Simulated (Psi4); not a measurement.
**C6H12 (3-methyl-1-pentene): HF/3-21G**

What is the energy change on altering one bond length of C6H12 (3-methyl-1-pentene) at HF/3-21G? 

The results are computed with Psi4 1.11.

1 further run of the same task is left out (set aside as unsound or not needed). Runs told in other sessions of the task aren't counted.

**1. Starting point**

C6H12 has 18 atoms, charge 0, and is taken as a singlet. As SMILES, `C=CC(C)CC`. The coordinates come from a PBE0-D4/def2-TZVP relaxation. This is one conformer, not always the lowest.

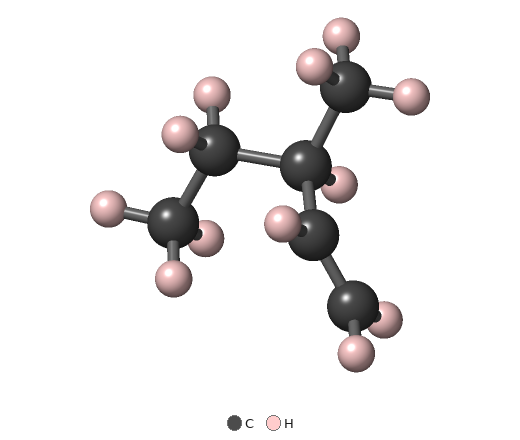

The structure, seen from a chosen angle (carbon dark grey, hydrogen pink).

**2. A single-point energy at HF/3-21G**

Contents of c6h12.xyz:

```xyz
18
C6H12
C     -1.315800     1.817470    -0.694280
C     -0.840960     0.980370     0.216650
C     -0.391010    -0.422800    -0.038270
C     -1.240690    -1.404020     0.763640
C      1.092980    -0.596620     0.296430
C      2.020100     0.230750    -0.575050
H     -1.407880     1.524930    -1.736020
H     -1.631100     2.821870    -0.435860
H     -0.763320     1.313470     1.252510
H     -0.526320    -0.633760    -1.106880
H     -2.298220    -1.313410     0.507490
H     -1.139200    -1.216750     1.837070
H     -0.927980    -2.434320     0.574710
H      1.345170    -1.658490     0.200800
H      1.246470    -0.342550     1.352600
H      1.905100    -0.034220    -1.630080
H      3.066080     0.070280    -0.304280
H      1.806590     1.297830    -0.481200
```

Contents of run.py:

```python
import psi4

psi4.set_memory(2200000000)
psi4.set_num_threads(1)
psi4.set_output_file('psi4.out', False)

with open('c6h12.xyz') as f:
    atoms = ''.join(f.readlines()[2:])
m = psi4.geometry('0 1\n' + atoms + 'symmetry c1')

psi4.set_options(dict(basis='3-21G', reference='rhf', puream=True, e_convergence=1e-09, d_convergence=1e-08, scf_type='pk'))

e, wfn = psi4.energy("hf", return_wfn=True)
psi4.oeprop(wfn, "WIBERG_LOWDIN_INDICES", "MULLIKEN_CHARGES", "DIPOLE")
print(f'total energy {e:.8f} hartree = {e * 27.211386:.5f} eV')
```

On the command line:

```
python run.py
```

psi4.out:

```text
[...]
  Running in c1 symmetry.
[...]
  Nuclear repulsion =  240.732335632275181
[...]
  Multiplicity = 1
[...]
  Nalpha       = 24
  Nbeta        = 24
[...]
    Number of basis functions: 78
[...]
   @RHF iter   1:  -232.78343549989671   -9.71572e-01   4.92088e-03 ADIIS/DIIS
[...]
   @RHF iter  11:  -232.88197785652488   -1.09708e-11   6.37230e-09 DIIS
[...]
    Orbital Energies [Eh]
    ---------------------
    Doubly Occupied:
       1A    -11.170641     2A    -11.169842     3A    -11.160080
       4A    -11.159131     5A    -11.153875     6A    -11.148190
       7A     -1.110269     8A     -1.020609     9A     -0.980848
      10A     -0.866439    11A     -0.810020    12A     -0.748996
      13A     -0.636736    14A     -0.625681    15A     -0.592710
      16A     -0.574409    17A     -0.569908    18A     -0.530154
      19A     -0.513203    20A     -0.484868    21A     -0.469378
      22A     -0.454794    23A     -0.451254    24A     -0.357318
[...]
  @RHF Final Energy:  -232.88197785652488
   => Energetics <=
    Nuclear Repulsion Energy =            240.7323356322751806
    One-Electron Energy =                -789.7099206863640575
    Two-Electron Energy =                 316.0956071975639929
    Total Energy =                       -232.8819778565248839
[...]
 Multipole Moments:
 ------------------------------------------------------------------------------------
     Multipole            Electronic (a.u.)      Nuclear  (a.u.)        Total (a.u.)
 ------------------------------------------------------------------------------------
 L = 1.  Multiply by 2.5417464519 to convert [e a0] to [Debye]
 Dipole X            :         -1.6006908            1.6262853            0.0255944
 Dipole Y            :          1.3755013           -1.4571433           -0.0816420
 Dipole Z            :         -0.0308534            0.0743413            0.0434878
 Magnitude           :                                                    0.0959775
[...]
  Mulliken Charges: (a.u.)
   Center  Symbol    Alpha    Beta     Spin     Total
       1     C     3.21051  3.21051  0.00000 -0.42102
       2     C     3.07850  3.07850  0.00000 -0.15699
       3     C     3.18483  3.18483  0.00000 -0.36966
       4     C     3.26870  3.26870  0.00000 -0.53740
       5     C     3.19023  3.19023  0.00000 -0.38046
       6     C     3.28973  3.28973  0.00000 -0.57947
       7     H     0.39871  0.39871  0.00000  0.20257
       8     H     0.39616  0.39616  0.00000  0.20767
       9     H     0.39264  0.39264  0.00000  0.21472
      10     H     0.39027  0.39027  0.00000  0.21946
      11     H     0.39654  0.39654  0.00000  0.20692
[...]
```

The script printed:

```text
total energy -232.88197786 hartree = -6337.04139 eV
```

It took 2.7 s on 1 thread of AMD EPYC 7B13 (Zen 3), shared host; peak memory 0.25 GiB.

**3. The distorted shape: energy and gradient at HF/3-21G**

Contents of job.json:

```json
{
 "schema_name": "qcschema_input",
 "schema_version": 1,
 "molecule": {
  "schema_name": "qcschema_molecule",
  "schema_version": 2,
  "symbols": ["C", "C", "C", "C", "C", "C", "H", "H", "H", "H", "H", "H", "H", "H", "H", "H", "H", "H"],
  "geometry": [-2.36544011, 2.82948315, -1.36521185, -1.46812256, 1.24759341, 0.35619637, -0.61784029, -1.4040136, -0.12553262, -2.22350278, -3.25825067, 1.38985766, 2.18649438, -1.73248579, 0.50695872, 3.93849727, -0.16898309, -1.13989981, -2.53944609, 2.27666267, -3.33381514, -2.96127076, 4.72752407, -0.87686883, -1.32140422, 1.87706118, 2.31368807, -0.87353913, -1.80267022, -2.14491285, -4.22194485, -3.08702258, 0.90580431, -2.03171448, -2.90436165, 3.41834637, -1.63256652, -5.20523549, 1.0328317, 2.66306442, -3.73912927, 0.32624421, 2.47654845, -1.25236308, 2.50283076, 3.72117876, -0.66970382, -3.13361756, 5.915113, -0.47222744, -0.62821866, 3.41396032, 2.45254326, -0.90933621],
  "molecular_charge": 0,
  "molecular_multiplicity": 1,
  "fix_symmetry": "c1"
 },
 "driver": "gradient",
 "model": {
  "method": "scf",
  "basis": "3-21G"
 },
 "keywords": {
  "puream": true,
  "e_convergence": 1e-09,
  "d_convergence": 1e-08,
  "scf_type": "pk",
  "scf_properties": ["WIBERG_LOWDIN_INDICES", "MULLIKEN_CHARGES", "DIPOLE"]
 }
}
```

On the command line:

```
psi4 --qcschema job.json -n 1 --memory 2200MB
```

stdout, cut to the lines that bear on the results:

```text
[...]
  Running in c1 symmetry.
[...]
  Nuclear repulsion =  239.740287437191427
[...]
  Multiplicity = 1
[...]
  Nalpha       = 24
  Nbeta        = 24
[...]
    Number of basis functions: 78
[...]
   @RHF iter   1:  -232.74064281186159   -1.11210e+00   4.84577e-03 ADIIS/DIIS
[...]
   @RHF iter  11:  -232.83967513130997   -2.23110e-11   8.75763e-09 DIIS
[...]
  @RHF Final Energy:  -232.83967513130997
   => Energetics <=
    Nuclear Repulsion Energy =            239.7402874371914265
    One-Electron Energy =                -787.7130649083630942
    Two-Electron Energy =                 315.1331023398616935
    Total Energy =                       -232.8396751313099458
[...]
 Multipole Moments:
 ------------------------------------------------------------------------------------
     Multipole            Electronic (a.u.)      Nuclear  (a.u.)        Total (a.u.)
 ------------------------------------------------------------------------------------
 L = 1.  Multiply by 2.5417464519 to convert [e a0] to [Debye]
 Dipole X            :         -1.5458273            1.5748652            0.0290379
 Dipole Y            :          0.9909407           -1.2001578           -0.2092171
[...]
  -Total Gradient:
     Atom            X                  Y                   Z
    ------   -----------------  -----------------  -----------------
       1       -0.000762459770     0.004477295105    -0.002735871638
       2        0.006716172637    -0.018907397657    -0.003588359744
       3        0.002115531309     0.000711266181     0.019056478864
       4        0.008149382800     0.010017084448    -0.009769350783
       5       -0.001937499354     0.003276939438    -0.017357617163
       6        0.004510478886    -0.079701963659     0.003143825806
       7       -0.000410176361    -0.003385723691    -0.007714791647
       8       -0.002104989126     0.007371979683     0.002592386008
       9        0.000322249620     0.003326444978     0.007976153626
      10       -0.001021860932    -0.000335251448    -0.006784420850
      11       -0.005654891342     0.000174606368    -0.000690753708
      12        0.000154318323     0.000537237938     0.005551757982
[...]
```

Run time: 4.8 s. Hardware: 1 thread of AMD EPYC 7B13 (Zen 3), shared host; peak memory 0.25 GiB.

**4. What came out**

At HF/3-21G:

| quantity | value |
| --- | --- |
| first shape: total energy | -232.88198 Eh |
| first shape: dipole moment | 0.24 D |
| first shape: HOMO energy | -9.72 eV |
| first shape: LUMO energy | 5.16 eV |
| first shape: HOMO–LUMO gap | 14.88 eV |
| distorted shape: total energy | -232.83968 Eh |
| distorted shape: dipole moment | 0.55 D |
| distorted shape: HOMO energy | -9.65 eV |
| distorted shape: LUMO energy | 5.19 eV |
| distorted shape: HOMO–LUMO gap | 14.84 eV |
| distorted shape: largest force on an atom | 5.106 eV/Å |
| energy change with the C6–H18 bond stretched from 1.092 to 1.420 Å | 1.151 eV |

**Reading.** With the C6–H18 bond stretched from 1.092 to 1.420 Å the energy rises by 1.15 eV (111 kJ/mol). The first shape isn't relaxed at this level, so the change isn't measured from a minimum. Mulliken charges (distorted shape) run from -0.54 on C4 to +0.22 on H10; they depend strongly on the basis.
